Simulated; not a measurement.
Molecular dynamics, with input and output: AlH₂Cl₂F (part 1 of 4)

AlH₂Cl₂F, computed with RKS BHLYP/def2-SVP.

It belongs to a series of runs on one base structure; here: dynamics from the highest image of the converged band.

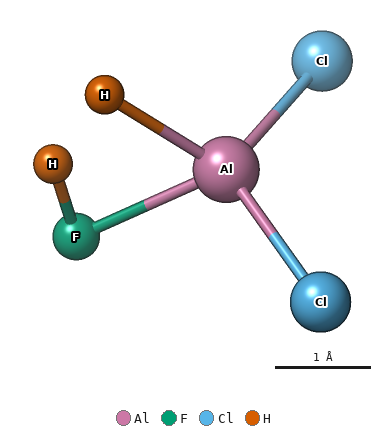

*The structure as given in the input (ball-and-stick view, seen at a tilt). Sticks mark near contacts.*

Input file
```yaml
crystal:
  periodic: [false, false, false]
  atoms:
    - { symbol: Al, position_ang: [0.017492, -0.382474, -0.105421] }
    - { symbol: F, position_ang: [0.021205, -0.016567, 1.721687] }
    - { symbol: Cl, position_ang: [1.819936, 0.166066, -0.992881] }
    - { symbol: Cl, position_ang: [-1.814723, 0.102159, -0.968604] }
    - { symbol: H, position_ang: [0.047183, -1.860037, 0.702153] }
    - { symbol: H, position_ang: [0.044808, -1.092647, 1.574267] }
basis:
  gaussian: { orbitals: def2-SVP }
hamiltonian:
  xc: { name: BHLYP }
md:
  timestep: 0.5
  n_steps: 200
  ensemble: nve
  temperature: 100.0
  initial_velocities: maxwell_boltzmann
  seed: 5900
```

Launched with:
```bash
dft run input.yaml --threads 1 --pin off --max-ram 2048MiB --backend cpu --events-out ev --progress --plain --runs-dir out
```

Output
```
Engine: dft, aarch64-unknown-linux-gnu
Functional definition: BHLYP
  parameter a = 0.5
  exchange = (1 - a)*b88_x + a*exact_x
  correlation = lyp_c
763 factors; integrals over basis functions are off by at most 3.7e-4 eV
mean field evaluation 1: about -34381.1218 eV, gradient 2.6e1 eV
mean field evaluation 2: about -34381.1791 eV, gradient 2.8e1 eV
mean field evaluation 4: about -34382.4745 eV, gradient 8.0e-1 eV
mean field evaluation 8: about -34382.4951 eV, gradient 3.1e-3 eV
mean field -34382.49514861 eV, -1263.5333914192 hartree, gradient 2.5e-5 eV, S^2 0.000000; 0 other end points of the search recorded, 0 dependent functions left out
the calculation of the forces begins
reference -34382.49530385 eV, -1263.5333971241 hartree; 29, 29 occupied and 49, 49 virtual orbitals, 763 factors
md step     0: t =     0.00 fs  T =   100.0 K  F+E_penalty+E_count = -34382.49514861 eV  E_kin = 0.051704 eV  conserved = -34382.44344461 eV  (23 SCF iters)
these checks for a lower state are left out or cut short: starts, cluster_reference, orbital_swaps, neighbouring_geometries, increment
763 factors; integrals over basis functions are off by at most 3.7e-4 eV
mean field evaluation 16: about -34382.4951 eV, gradient 7.5e-4 eV
mean field -34382.49512854 eV, -1263.5333906816 hartree, gradient 7.7e-6 eV, S^2 0.000000; 0 other end points of the search recorded, 0 dependent functions left out
the calculation of the forces begins
reference -34382.49528381 eV, -1263.5333963877 hartree; 29, 29 occupied and 49, 49 virtual orbitals, 763 factors
md step     1: t =     0.50 fs  T =   100.0 K  F+E_penalty+E_count = -34382.49512854 eV  E_kin = 0.051683 eV  conserved = -34382.44344552 eV  (25 SCF iters)
[... from here on the SCF iterations and repeated set-up lines of each step are left out, up to the last step ...]
md step     2: t =     1.00 fs  T =    99.1 K  F+E_penalty+E_count = -34382.49467346 eV  E_kin = 0.051231 eV  conserved = -34382.44344222 eV  (25 SCF iters)
md step     3: t =     1.50 fs  T =    97.5 K  F+E_penalty+E_count = -34382.49383979 eV  E_kin = 0.050405 eV  conserved = -34382.44343509 eV  (25 SCF iters)
md step     4: t =     2.00 fs  T =    95.4 K  F+E_penalty+E_count = -34382.49274533 eV  E_kin = 0.049321 eV  conserved = -34382.44342480 eV  (24 SCF iters)
md step     5: t =     2.50 fs  T =    93.1 K  F+E_penalty+E_count = -34382.49155775 eV  E_kin = 0.048145 eV  conserved = -34382.44341236 eV  (25 SCF iters)
md step     6: t =     3.00 fs  T =    91.1 K  F+E_penalty+E_count = -34382.49047893 eV  E_kin = 0.047080 eV  conserved = -34382.44339880 eV  (25 SCF iters)
md step     7: t =     3.50 fs  T =    89.6 K  F+E_penalty+E_count = -34382.48972814 eV  E_kin = 0.046343 eV  conserved = -34382.44338508 eV  (24 SCF iters)
md step     8: t =     4.00 fs  T =    89.3 K  F+E_penalty+E_count = -34382.48952656 eV  E_kin = 0.046155 eV  conserved = -34382.44337197 eV  (24 SCF iters)
md step     9: t =     4.50 fs  T =    90.4 K  F+E_penalty+E_count = -34382.49008529 eV  E_kin = 0.046725 eV  conserved = -34382.44335992 eV  (23 SCF iters)
md step    10: t =     5.00 fs  T =    93.3 K  F+E_penalty+E_count = -34382.49159850 eV  E_kin = 0.048249 eV  conserved = -34382.44334909 eV  (31 SCF iters)
md step    11: t =     5.50 fs  T =    98.5 K  F+E_penalty+E_count = -34382.49424244 eV  E_kin = 0.050903 eV  conserved = -34382.44333982 eV  (30 SCF iters)
md step    12: t =     6.00 fs  T =   106.1 K  F+E_penalty+E_count = -34382.49817732 eV  E_kin = 0.054846 eV  conserved = -34382.44333091 eV  (31 SCF iters)
md step    13: t =     6.50 fs  T =   116.5 K  F+E_penalty+E_count = -34382.50355688 eV  E_kin = 0.060234 eV  conserved = -34382.44332271 eV  (32 SCF iters)
md step    14: t =     7.00 fs  T =   130.0 K  F+E_penalty+E_count = -34382.51053256 eV  E_kin = 0.067217 eV  conserved = -34382.44331511 eV  (30 SCF iters)
md step    15: t =     7.50 fs  T =   146.9 K  F+E_penalty+E_count = -34382.51925766 eV  E_kin = 0.075949 eV  conserved = -34382.44330891 eV  (31 SCF iters)
md step    16: t =     8.00 fs  T =   167.4 K  F+E_penalty+E_count = -34382.52988241 eV  E_kin = 0.086577 eV  conserved = -34382.44330549 eV  (31 SCF iters)
md step    17: t =     8.50 fs  T =   191.9 K  F+E_penalty+E_count = -34382.54254037 eV  E_kin = 0.099234 eV  conserved = -34382.44330678 eV  (25 SCF iters)
md step    18: t =     9.00 fs  T =   220.5 K  F+E_penalty+E_count = -34382.55732751 eV  E_kin = 0.114013 eV  conserved = -34382.44331449 eV  (31 SCF iters)
md step    19: t =     9.50 fs  T =   253.3 K  F+E_penalty+E_count = -34382.57428421 eV  E_kin = 0.130955 eV  conserved = -34382.44332883 eV  (30 SCF iters)
md step    20: t =    10.00 fs  T =   290.2 K  F+E_penalty+E_count = -34382.59339892 eV  E_kin = 0.150052 eV  conserved = -34382.44334693 eV  (30 SCF iters)
md step    21: t =    10.50 fs  T =   331.3 K  F+E_penalty+E_count = -34382.61465679 eV  E_kin = 0.171296 eV  conserved = -34382.44336101 eV  (31 SCF iters)
md step    22: t =    11.00 fs  T =   376.7 K  F+E_penalty+E_count = -34382.63814862 eV  E_kin = 0.194789 eV  conserved = -34382.44335995 eV  (31 SCF iters)
md step    23: t =    11.50 fs  T =   427.2 K  F+E_penalty+E_count = -34382.66421359 eV  E_kin = 0.220878 eV  conserved = -34382.44333581 eV  (30 SCF iters)
md step    24: t =    12.00 fs  T =   484.0 K  F+E_penalty+E_count = -34382.69352392 eV  E_kin = 0.250232 eV  conserved = -34382.44329221 eV  (30 SCF iters)
md step    25: t =    12.50 fs  T =   548.8 K  F+E_penalty+E_count = -34382.72698097 eV  E_kin = 0.283729 eV  conserved = -34382.44325173 eV  (31 SCF iters)
md step    26: t =    13.00 fs  T =   623.0 K  F+E_penalty+E_count = -34382.76534082 eV  E_kin = 0.322092 eV  conserved = -34382.44324901 eV  (31 SCF iters)
md step    27: t =    13.50 fs  T =   706.7 K  F+E_penalty+E_count = -34382.80868935 eV  E_kin = 0.365381 eV  conserved = -34382.44330829 eV  (31 SCF iters)
md step    28: t =    14.00 fs  T =   798.2 K  F+E_penalty+E_count = -34382.85610120 eV  E_kin = 0.412681 eV  conserved = -34382.44342056 eV  (30 SCF iters)
md step    29: t =    14.50 fs  T =   894.1 K  F+E_penalty+E_count = -34382.90580532 eV  E_kin = 0.462262 eV  conserved = -34382.44354287 eV  (30 SCF iters)
md step    30: t =    15.00 fs  T =   990.7 K  F+E_penalty+E_count = -34382.95585619 eV  E_kin = 0.512232 eV  conserved = -34382.44362388 eV  (30 SCF iters)
md step    31: t =    15.50 fs  T =  1085.6 K  F+E_penalty+E_count = -34383.00493282 eV  E_kin = 0.561299 eV  conserved = -34382.44363395 eV  (30 SCF iters)
md step    32: t =    16.00 fs  T =  1178.3 K  F+E_penalty+E_count = -34383.05280474 eV  E_kin = 0.609224 eV  conserved = -34382.44358059 eV  (30 SCF iters)
md step    33: t =    16.50 fs  T =  1270.2 K  F+E_penalty+E_count = -34383.10023507 eV  E_kin = 0.656734 eV  conserved = -34382.44350120 eV  (30 SCF iters)
md step    34: t =    17.00 fs  T =  1363.5 K  F+E_penalty+E_count = -34383.14841385 eV  E_kin = 0.704969 eV  conserved = -34382.44344491 eV  (25 SCF iters)
md step    35: t =    17.50 fs  T =  1459.7 K  F+E_penalty+E_count = -34383.19819906 eV  E_kin = 0.754746 eV  conserved = -34382.44345334 eV  (29 SCF iters)
md step    36: t =    18.00 fs  T =  1558.7 K  F+E_penalty+E_count = -34383.24947738 eV  E_kin = 0.805934 eV  conserved = -34382.44354306 eV  (30 SCF iters)
md step    37: t =    18.50 fs  T =  1658.0 K  F+E_penalty+E_count = -34383.30092066 eV  E_kin = 0.857227 eV  conserved = -34382.44369343 eV  (30 SCF iters)
md step    38: t =    19.00 fs  T =  1753.2 K  F+E_penalty+E_count = -34383.35033101 eV  E_kin = 0.906487 eV  conserved = -34382.44384361 eV  (30 SCF iters)
md step    39: t =    19.50 fs  T =  1840.6 K  F+E_penalty+E_count = -34383.39558649 eV  E_kin = 0.951672 eV  conserved = -34382.44391436 eV  (30 SCF iters)
md step    40: t =    20.00 fs  T =  1918.5 K  F+E_penalty+E_count = -34383.43582491 eV  E_kin = 0.991967 eV  conserved = -34382.44385838 eV  (30 SCF iters)
md step    41: t =    20.50 fs  T =  1988.9 K  F+E_penalty+E_count = -34383.47207894 eV  E_kin = 1.028360 eV  conserved = -34382.44371913 eV  (29 SCF iters)
md step    42: t =    21.00 fs  T =  2055.8 K  F+E_penalty+E_count = -34383.50655534 eV  E_kin = 1.062931 eV  conserved = -34382.44362475 eV  (29 SCF iters)
md step    43: t =    21.50 fs  T =  2121.7 K  F+E_penalty+E_count = -34383.54070256 eV  E_kin = 1.097013 eV  conserved = -34382.44368936 eV  (29 SCF iters)
md step    44: t =    22.00 fs  T =  2184.8 K  F+E_penalty+E_count = -34383.57355145 eV  E_kin = 1.129651 eV  conserved = -34382.44390073 eV  (29 SCF iters)
md step    45: t =    22.50 fs  T =  2239.3 K  F+E_penalty+E_count = -34383.60192237 eV  E_kin = 1.157796 eV  conserved = -34382.44412683 eV  (30 SCF iters)
md step    46: t =    23.00 fs  T =  2278.6 K  F+E_penalty+E_count = -34383.62238177 eV  E_kin = 1.178143 eV  conserved = -34382.44423872 eV  (29 SCF iters)
md step    47: t =    23.50 fs  T =  2299.7 K  F+E_penalty+E_count = -34383.63321513 eV  E_kin = 1.189013 eV  conserved = -34382.44420243 eV  (30 SCF iters)
md step    48: t =    24.00 fs  T =  2303.3 K  F+E_penalty+E_count = -34383.63499477 eV  E_kin = 1.190917 eV  conserved = -34382.44407822 eV  (30 SCF iters)
md step    49: t =    24.50 fs  T =  2293.3 K  F+E_penalty+E_count = -34383.62970866 eV  E_kin = 1.185750 eV  conserved = -34382.44395876 eV  (30 SCF iters)
md step    50: t =    25.00 fs  T =  2273.4 K  F+E_penalty+E_count = -34383.61932896 eV  E_kin = 1.175414 eV  conserved = -34382.44391542 eV  (29 SCF iters)
md step    51: t =    25.50 fs  T =  2244.9 K  F+E_penalty+E_count = -34383.60467185 eV  E_kin = 1.160700 eV  conserved = -34382.44397157 eV  (25 SCF iters)
md step    52: t =    26.00 fs  T =  2206.6 K  F+E_penalty+E_count = -34383.58501329 eV  E_kin = 1.140918 eV  conserved = -34382.44409546 eV  (30 SCF iters)
md step    53: t =    26.50 fs  T =  2155.3 K  F+E_penalty+E_count = -34383.55859563 eV  E_kin = 1.114389 eV  conserved = -34382.44420645 eV  (30 SCF iters)
md step    54: t =    27.00 fs  T =  2088.2 K  F+E_penalty+E_count = -34383.52389892 eV  E_kin = 1.079695 eV  conserved = -34382.44420426 eV  (30 SCF iters)
md step    55: t =    27.50 fs  T =  2005.9 K  F+E_penalty+E_count = -34383.48117678 eV  E_kin = 1.037149 eV  conserved = -34382.44402790 eV  (29 SCF iters)
md step    56: t =    28.00 fs  T =  1914.0 K  F+E_penalty+E_count = -34383.43332432 eV  E_kin = 0.989601 eV  conserved = -34382.44372300 eV  (31 SCF iters)
md step    57: t =    28.50 fs  T =  1821.3 K  F+E_penalty+E_count = -34383.38513241 eV  E_kin = 0.941695 eV  conserved = -34382.44343778 eV  (30 SCF iters)
md step    58: t =    29.00 fs  T =  1736.3 K  F+E_penalty+E_count = -34383.34105073 eV  E_kin = 0.897739 eV  conserved = -34382.44331183 eV  (31 SCF iters)
md step    59: t =    29.50 fs  T =  1662.9 K  F+E_penalty+E_count = -34383.30313820 eV  E_kin = 0.859792 eV  conserved = -34382.44334578 eV  (29 SCF iters)
md step    60: t =    30.00 fs  T =  1600.7 K  F+E_penalty+E_count = -34383.27104929 eV  E_kin = 0.827641 eV  conserved = -34382.44340824 eV  (29 SCF iters)
md step    61: t =    30.50 fs  T =  1548.4 K  F+E_penalty+E_count = -34383.24395657 eV  E_kin = 0.800586 eV  conserved = -34382.44337058 eV  (28 SCF iters)
md step    62: t =    31.00 fs  T =  1507.2 K  F+E_penalty+E_count = -34383.22248908 eV  E_kin = 0.779279 eV  conserved = -34382.44321045 eV  (29 SCF iters)
md step    63: t =    31.50 fs  T =  1481.7 K  F+E_penalty+E_count = -34383.20912498 eV  E_kin = 0.766121 eV  conserved = -34382.44300388 eV  (29 SCF iters)
md step    64: t =    32.00 fs  T =  1478.1 K  F+E_penalty+E_count = -34383.20707273 eV  E_kin = 0.764216 eV  conserved = -34382.44285647 eV  (29 SCF iters)
md step    65: t =    32.50 fs  T =  1500.4 K  F+E_penalty+E_count = -34383.21863521 eV  E_kin = 0.775790 eV  conserved = -34382.44284512 eV  (22 SCF iters)
md step    66: t =    33.00 fs  T =  1549.2 K  F+E_penalty+E_count = -34383.24397937 eV  E_kin = 0.800988 eV  conserved = -34382.44299157 eV  (29 SCF iters)
md step    67: t =    33.50 fs  T =  1619.9 K  F+E_penalty+E_count = -34383.28078416 eV  E_kin = 0.837528 eV  conserved = -34382.44325627 eV  (29 SCF iters)
md step    68: t =    34.00 fs  T =  1704.6 K  F+E_penalty+E_count = -34383.32488088 eV  E_kin = 0.881335 eV  conserved = -34382.44354550 eV  (28 SCF iters)
md step    69: t =    34.50 fs  T =  1794.8 K  F+E_penalty+E_count = -34383.37172345 eV  E_kin = 0.927977 eV  conserved = -34382.44374692 eV  (24 SCF iters)
md step    70: t =    35.00 fs  T =  1884.4 K  F+E_penalty+E_count = -34383.41812057 eV  E_kin = 0.974328 eV  conserved = -34382.44379230 eV  (28 SCF iters)
md step    71: t =    35.50 fs  T =  1971.8 K  F+E_penalty+E_count = -34383.46323278 eV  E_kin = 1.019509 eV  conserved = -34382.44372406 eV  (28 SCF iters)
md step    72: t =    36.00 fs  T =  2058.3 K  F+E_penalty+E_count = -34383.50788545 eV  E_kin = 1.064199 eV  conserved = -34382.44368667 eV  (28 SCF iters)
md step    73: t =    36.50 fs  T =  2144.1 K  F+E_penalty+E_count = -34383.55241176 eV  E_kin = 1.108607 eV  conserved = -34382.44380526 eV  (28 SCF iters)
md step    74: t =    37.00 fs  T =  2225.7 K  F+E_penalty+E_count = -34383.59483378 eV  E_kin = 1.150777 eV  conserved = -34382.44405694 eV  (28 SCF iters)
md step    75: t =    37.50 fs  T =  2295.6 K  F+E_penalty+E_count = -34383.63120465 eV  E_kin = 1.186914 eV  conserved = -34382.44429061 eV  (28 SCF iters)
md step    76: t =    38.00 fs  T =  2346.9 K  F+E_penalty+E_count = -34383.65782812 eV  E_kin = 1.213457 eV  conserved = -34382.44437111 eV  (28 SCF iters)
md step    77: t =    38.50 fs  T =  2377.0 K  F+E_penalty+E_count = -34383.67330656 eV  E_kin = 1.229029 eV  conserved = -34382.44427757 eV  (28 SCF iters)
md step    78: t =    39.00 fs  T =  2388.3 K  F+E_penalty+E_count = -34383.67891041 eV  E_kin = 1.234821 eV  conserved = -34382.44408951 eV  (28 SCF iters)
md step    79: t =    39.50 fs  T =  2385.7 K  F+E_penalty+E_count = -34383.67740896 eV  E_kin = 1.233495 eV  conserved = -34382.44391380 eV  (29 SCF iters)
md step    80: t =    40.00 fs  T =  2374.3 K  F+E_penalty+E_count = -34383.67141312 eV  E_kin = 1.227585 eV  conserved = -34382.44382812 eV  (28 SCF iters)
md step    81: t =    40.50 fs  T =  2356.3 K  F+E_penalty+E_count = -34383.66213860 eV  E_kin = 1.218283 eV  conserved = -34382.44385526 eV  (28 SCF iters)
md step    82: t =    41.00 fs  T =  2330.7 K  F+E_penalty+E_count = -34383.64904025 eV  E_kin = 1.205082 eV  conserved = -34382.44395825 eV  (28 SCF iters)
md step    83: t =    41.50 fs  T =  2294.5 K  F+E_penalty+E_count = -34383.63041351 eV  E_kin = 1.186363 eV  conserved = -34382.44405021 eV  (28 SCF iters)
md step    84: t =    42.00 fs  T =  2245.0 K  F+E_penalty+E_count = -34383.60477200 eV  E_kin = 1.160742 eV  conserved = -34382.44402978 eV  (28 SCF iters)
md step    85: t =    42.50 fs  T =  2182.7 K  F+E_penalty+E_count = -34383.57239367 eV  E_kin = 1.128544 eV  conserved = -34382.44385015 eV  (28 SCF iters)
md step    86: t =    43.00 fs  T =  2112.8 K  F+E_penalty+E_count = -34383.53597833 eV  E_kin = 1.092396 eV  conserved = -34382.44358205 eV  (25 SCF iters)
md step    87: t =    43.50 fs  T =  2042.7 K  F+E_penalty+E_count = -34383.49953374 eV  E_kin = 1.056146 eV  conserved = -34382.44338803 eV  (25 SCF iters)
md step    88: t =    44.00 fs  T =  1977.7 K  F+E_penalty+E_count = -34383.46594612 eV  E_kin = 1.022558 eV  conserved = -34382.44338784 eV  (25 SCF iters)
md step    89: t =    44.50 fs  T =  1918.0 K  F+E_penalty+E_count = -34383.43523584 eV  E_kin = 0.991698 eV  conserved = -34382.44353773 eV  (25 SCF iters)
md step    90: t =    45.00 fs  T =  1859.6 K  F+E_penalty+E_count = -34383.40518875 eV  E_kin = 0.961512 eV  conserved = -34382.44367649 eV  (25 SCF iters)
md step    91: t =    45.50 fs  T =  1798.8 K  F+E_penalty+E_count = -34383.37372374 eV  E_kin = 0.930046 eV  conserved = -34382.44367761 eV  (25 SCF iters)
md step    92: t =    46.00 fs  T =  1735.4 K  F+E_penalty+E_count = -34383.34081669 eV  E_kin = 0.897281 eV  conserved = -34382.44353529 eV  (25 SCF iters)
md step    93: t =    46.50 fs  T =  1673.6 K  F+E_penalty+E_count = -34383.30864575 eV  E_kin = 0.865310 eV  conserved = -34382.44333609 eV  (25 SCF iters)
md step    94: t =    47.00 fs  T =  1619.1 K  F+E_penalty+E_count = -34383.28030363 eV  E_kin = 0.837120 eV  conserved = -34382.44318328 eV  (24 SCF iters)
md step    95: t =    47.50 fs  T =  1576.4 K  F+E_penalty+E_count = -34383.25818625 eV  E_kin = 0.815038 eV  conserved = -34382.44314857 eV  (24 SCF iters)
md step    96: t =    48.00 fs  T =  1546.6 K  F+E_penalty+E_count = -34383.24289323 eV  E_kin = 0.799659 eV  conserved = -34382.44323431 eV  (23 SCF iters)
md step    97: t =    48.50 fs  T =  1527.3 K  F+E_penalty+E_count = -34383.23308958 eV  E_kin = 0.789696 eV  conserved = -34382.44339379 eV  (25 SCF iters)
md step    98: t =    49.00 fs  T =  1513.9 K  F+E_penalty+E_count = -34383.22630196 eV  E_kin = 0.782772 eV  conserved = -34382.44353029 eV  (23 SCF iters)
md step    99: t =    49.50 fs  T =  1502.6 K  F+E_penalty+E_count = -34383.22044779 eV  E_kin = 0.776905 eV  conserved = -34382.44354270 eV  (23 SCF iters)
md step   100: t =    50.00 fs  T =  1493.1 K  F+E_penalty+E_count = -34383.21536731 eV  E_kin = 0.771968 eV  conserved = -34382.44339940 eV  (23 SCF iters)
md step   101: t =    50.50 fs  T =  1489.4 K  F+E_penalty+E_count = -34383.21324705 eV  E_kin = 0.770055 eV  conserved = -34382.44319179 eV  (23 SCF iters)
md step   102: t =    51.00 fs  T =  1497.2 K  F+E_penalty+E_count = -34383.21719434 eV  E_kin = 0.774106 eV  conserved = -34382.44308855 eV  (24 SCF iters)
md step   103: t =    51.50 fs  T =  1519.3 K  F+E_penalty+E_count = -34383.22873651 eV  E_kin = 0.785551 eV  conserved = -34382.44318595 eV  (24 SCF iters)
md step   104: t =    52.00 fs  T =  1553.1 K  F+E_penalty+E_count = -34383.24641953 eV  E_kin = 0.803010 eV  conserved = -34382.44340918 eV  (23 SCF iters)
md step   105: t =    52.50 fs  T =  1592.3 K  F+E_penalty+E_count = -34383.26689241 eV  E_kin = 0.823303 eV  conserved = -34382.44358978 eV  (24 SCF iters)
md step   106: t =    53.00 fs  T =  1631.9 K  F+E_penalty+E_count = -34383.28739784 eV  E_kin = 0.843778 eV  conserved = -34382.44361944 eV  (25 SCF iters)
md step   107: t =    53.50 fs  T =  1670.9 K  F+E_penalty+E_count = -34383.30744293 eV  E_kin = 0.863929 eV  conserved = -34382.44351434 eV  (25 SCF iters)
md step   108: t =    54.00 fs  T =  1712.1 K  F+E_penalty+E_count = -34383.32861496 eV  E_kin = 0.885244 eV  conserved = -34382.44337093 eV  (25 SCF iters)
md step   109: t =    54.50 fs  T =  1759.7 K  F+E_penalty+E_count = -34383.35313169 eV  E_kin = 0.909842 eV  conserved = -34382.44329019 eV  (28 SCF iters)
```

Cost: the BHLYP/def2-SVP dynamics run behind this (6 atoms in its input) needed 9.1 min (wall time) on one thread of Arm Neoverse V1, with a peak memory of 0.16 GiB. The host was shared with other jobs. The program was a development build.
